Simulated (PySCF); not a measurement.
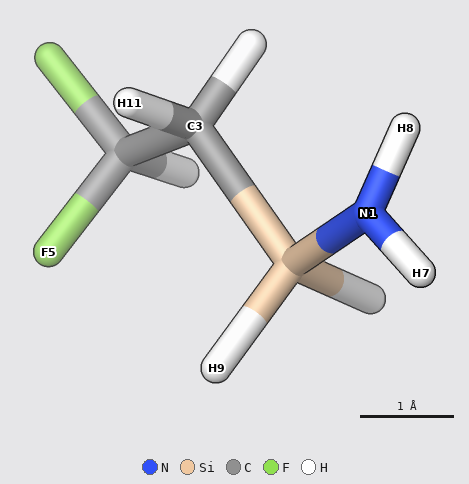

**Figure 1.** The structure as given in the input (stick view, seen at a tilt; atoms are numbered from 1 in the order of the input).

## C2H7F2NSi: spin–spin coupling calculation

- system: C2H7F2NSi, SMILES N[SiH2]CC(F)F
- method: PBE0/def2-TZVP indirect spin-spin coupling, non-relativistic, gas phase (PySCF 2.14.0)

The geometry comes from this level: GFN2-xTB. Figures and captions count atoms from 1; the log counts them from 0 in places.

### The input
```
{"job": {"kind": "j", "xc": "PBE0", "basis": "def2-TZVP"}, "charge": 0, "multiplicity": 1}
N      2.291323    -0.381073    -0.079131
Si     0.693141    -0.726009    -0.608990
C     -0.374462     0.572528     0.288150
C     -1.820142     0.443245    -0.094309
F     -2.306639    -0.789465     0.207552
F     -2.604431     1.319668     0.594898
H      3.041942    -0.985599    -0.367240
H      2.616860     0.570656    -0.027174
H      0.391820    -2.080971    -0.162739
H      0.436206    -0.591574    -2.054931
H     -0.296519     0.444751     1.367396
H     -0.061041     1.588839     0.054050
H     -2.012447     0.615492    -1.163995
```

The first line tells a small driver script what to run in PySCF; the rest is the geometry in Å.

Launched with:
```bash
OMP_NUM_THREADS=1 python <driver script> task.json out
```

### What the program printed
```
coarse grid: 11376 points
cycle   1  E = -623.9581937502  dE =  5.642e-01  |g| = 8.023e-01  |ddm| = 2.597e+00
cycle   2  E = -623.8510921833  dE =  1.071e-01  |g| = 1.150e+00  |ddm| = 1.098e+00
cycle   3  E = -624.0697209644  dE = -2.186e-01  |g| = 7.344e-02  |ddm| = 6.700e-01
cycle   4  E = -624.0705764123  dE = -8.554e-04  |g| = 3.653e-02  |ddm| = 6.917e-02
cycle   5  E = -624.0708796637  dE = -3.033e-04  |g| = 5.554e-03  |ddm| = 2.716e-02
cycle   6  E = -624.0708866822  dE = -7.018e-06  |g| = 1.492e-03  |ddm| = 5.175e-03
final grid: 106152 points
cycle   7  E = -624.0691562808  dE = -6.494e-05  |g| = 9.108e-03  |ddm| = 4.076e-02
cycle   8  E = -624.0691418529  dE =  1.443e-05  |g| = 1.264e-02  |ddm| = 1.292e-02
cycle   9  E = -624.0691726210  dE = -3.077e-05  |g| = 7.132e-04  |ddm| = 7.423e-03
cycle  10  E = -624.0691726950  dE = -7.404e-08  |g| = 2.920e-04  |ddm| = 7.689e-04
cycle  11  E = -624.0691727109  dE = -1.584e-08  |g| = 4.008e-05  |ddm| = 2.490e-04
cycle  12  E = -624.0691727112  dE = -2.892e-10  |g| = 1.761e-05  |ddm| = 3.755e-05
```

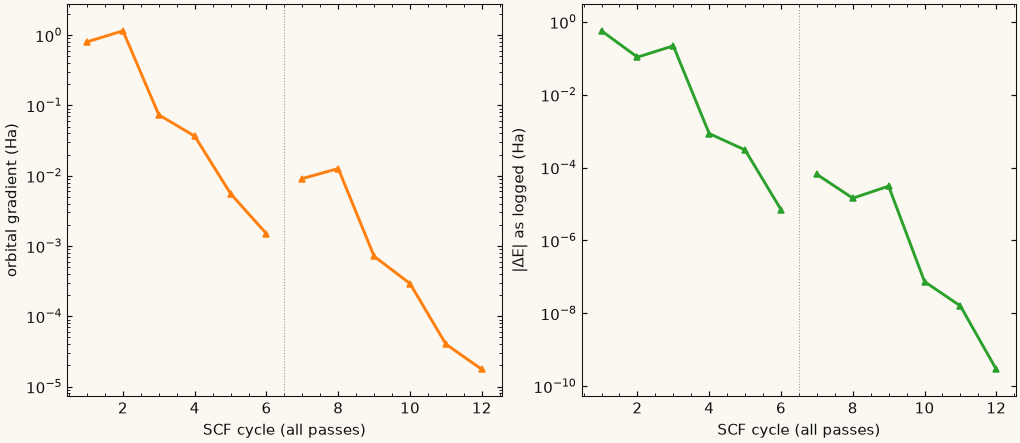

**Figure 2.** Convergence of the self-consistent field: orbital gradient and size of the energy change against the SCF cycle. The dotted line marks the change from a coarse to the final integration grid. The first 6 cycles use a coarse grid, the final grid takes over at cycle 7, and the field converges after 12 cycles in all.

```
converged SCF energy = -624.0691727112

Indirect spin-spin couplings (Hz)
  i      j    bonds     total        FC       PSO       DSO        SD
  0 N    1 Si   1     11.895    13.954    -2.423     0.031     0.333
  0 N    2 C    2     -3.796    -3.899     0.101    -0.005     0.007
  0 N    3 C    3     -2.841    -2.859     0.002     0.019    -0.003
  0 N    4 F    4     -0.545    -0.535    -0.123     0.089     0.024
  0 N    5 F    4     -1.227    -1.283     0.067     0.083    -0.094
  0 N    6 H    1    -68.399   -64.680    -3.191    -0.300    -0.228
  0 N    7 H    1    -69.769   -66.046    -3.171    -0.310    -0.241
  0 N    8 H    2     -7.835    -7.930    -0.014     0.098     0.011
  0 N    9 H    2     -0.970    -1.073    -0.063     0.167    -0.001
  0 N   10 H    3     -0.133    -0.133     0.017    -0.020     0.003
  0 N   11 H    3     -0.156    -0.134    -0.028    -0.014     0.020
  0 N   12 H    4      0.174     0.131    -0.060     0.100     0.004
  1 Si   2 C    1    -45.226   -45.251     1.652    -0.116    -1.512
  1 Si   3 C    2     -2.286    -2.172    -0.072    -0.047     0.004
  1 Si   4 F    3     -4.614    -4.659     0.083    -0.067     0.030
  1 Si   5 F    3    -18.667   -18.782     0.165     0.194    -0.244
  1 Si   6 H    2     -0.029    -0.720     0.420     0.369    -0.099
  1 Si   7 H    2      0.832     0.059     0.434     0.374    -0.034
  1 Si   8 H    1   -181.092  -181.429     1.020    -0.323    -0.359
  1 Si   9 H    1   -157.392  -157.833     1.036    -0.314    -0.281
  1 Si  10 H    2      7.072     6.918     0.230     0.036    -0.111
  1 Si  11 H    2      6.511     6.419     0.166     0.062    -0.137
  1 Si  12 H    3     -1.527    -1.612     0.113    -0.069     0.040
  2 C    3 C    1     38.757    40.119    -1.692     0.331         -
  2 C    4 F    2     22.674    26.224    -4.200     0.025     0.624
  2 C    5 F    2     10.133    12.842    -3.663    -0.009     0.963
  2 C    6 H    3      6.064     6.217     0.318    -0.470         -
  2 C    7 H    3      0.597     0.551    -0.078     0.124         -
  2 C    8 H    2      2.430     2.595    -0.012    -0.153         -
  2 C    9 H    2      7.889     8.039    -0.059    -0.091         -
  2 C   10 H    1    118.653   116.261     1.304     1.087         -
  2 C   11 H    1    117.455   114.902     1.492     1.060         -
  2 C   12 H    2      7.496     7.668    -0.135    -0.038         -
  3 C    4 F    1   -312.777  -317.582    -9.247     1.072    12.979
  3 C    5 F    1   -324.683  -328.049   -10.456     1.040    12.782
  3 C    6 H    4      1.938     2.027     0.215    -0.304         -
  3 C    8 H    3     -0.333    -0.341     0.000     0.008         -
  3 C    9 H    3      0.474     0.439    -0.169     0.205         -
  3 C   10 H    2     -9.423    -9.325    -0.276     0.177         -
  3 C   11 H    2     -4.664    -4.620    -0.253     0.210         -
  3 C   12 H    1    168.438   167.628    -0.705     1.515         -
  4 F    5 F    2    217.607    44.792    95.715    -0.509    77.610
  4 F    6 H    5     -0.446    -0.141     0.709    -1.008    -0.006
  4 F    8 H    4      3.710     3.632    -0.814     0.893    -0.000
  4 F   10 H    3      6.915     7.886    -0.554     0.038    -0.454
  4 F   11 H    3     37.958    40.906    -0.777    -2.010    -0.161
  4 F   12 H    2     53.973    57.702     0.989    -0.736    -3.982
  5 F    6 H    5      2.166     2.447     0.735    -1.097     0.080
  5 F    8 H    4      0.977     1.592     0.487    -1.038    -0.064
  5 F    9 H    4     -0.774    -0.306     0.348    -0.867     0.051
  5 F   10 H    3     13.637    14.677    -0.625     0.115    -0.530
  5 F   11 H    3      2.297     1.442     1.161     0.020    -0.325
  5 F   12 H    2     58.421    62.528     0.721    -0.807    -4.021
  6 H    7 H    2     -9.728   -10.437     5.456    -4.748         -
  6 H    8 H    3     -0.105     0.090     0.475    -0.670         -
  6 H    9 H    3     -1.390    -0.965     0.843    -1.268         -
  6 H   10 H    4     -0.716    -0.337     1.152    -1.531         -
  6 H   11 H    4     -0.592    -0.213     1.275    -1.654         -
  6 H   12 H    5     -0.453    -0.108     0.834    -1.179         -
  7 H    8 H    3      8.451     9.429     2.028    -3.006         -
  7 H    9 H    3     -1.895    -1.400     0.971    -1.466         -
  7 H   11 H    4      0.240    -0.077    -0.993     1.310         -
  7 H   12 H    5     -0.194    -0.010     0.464    -0.648         -
  8 H    9 H    2     15.096    16.060     0.939    -1.904         -
  8 H   10 H    3      1.261     1.349     0.025    -0.112         -
  8 H   11 H    3      5.510     6.383     1.414    -2.286         -
  8 H   12 H    4     -0.276    -0.044     0.454    -0.686         -
  9 H   10 H    3      4.647     5.476     1.399    -2.228         -
  9 H   11 H    3     -0.130     0.001     0.201    -0.331         -
  9 H   12 H    4      0.267    -0.159    -1.091     1.517         -
 10 H   11 H    2    -13.435   -13.695     1.848    -1.588         -
 10 H   12 H    3      9.185     9.819     2.076    -2.710         -
 11 H   12 H    3      1.791     1.680     0.102     0.008         -
```

### Results in brief

- outcome: converged
- total energy: −624.069173 hartree
- HOMO: −7.62 eV
- LUMO: 0.34 eV
- dipole moment: 3.36 D
- hardware: 1 CPU thread, shared host
- wall time: 46 s
- peak memory: 1 GiB

### Notes

Settings chosen away from the usual ones: PBE0/def2-TZVP.

Hardware used: one thread of Arm Neoverse V1. The machine was shared with other jobs.
